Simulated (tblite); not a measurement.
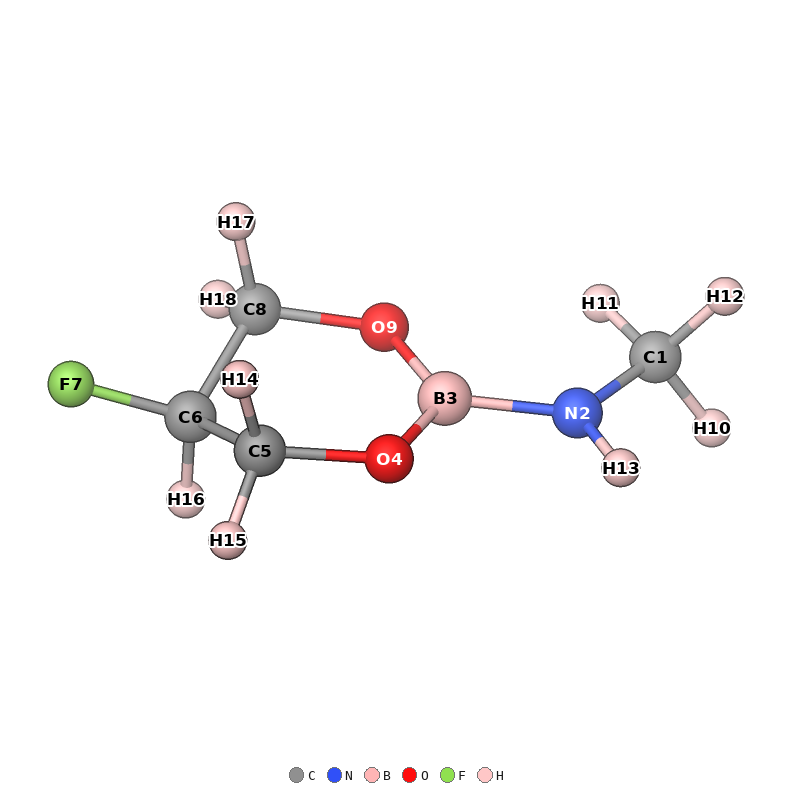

Atoms fade into the background with distance from the viewer. Charge +1, doublet. The geometry was computed by an optimisation with GFN2-xTB. A GFN2-xTB frequency run at this geometry shows a minimum.

Q: How is the 6-membered ring B3–O4–C5–C6–C8–O9 puckered?

A: It is an envelope (sofa) (Cremer–Pople θ = 53°, folded into 0 to 90°). The Cremer–Pople amplitude Q is 0.41 Å.

Q: Give the torsion angles round the ring, beginning with the bond from its second to its third atom.

A: 23°, −45°, 47°, −25°, 1°, 0°.

Timing: the GFN2-xTB harmonic vibrations run behind this (18 atoms in its input) took 0.65 s on one thread of Arm Neoverse V1, with a peak memory of 0.18 GiB. The host was shared with other jobs, which can slow a run.
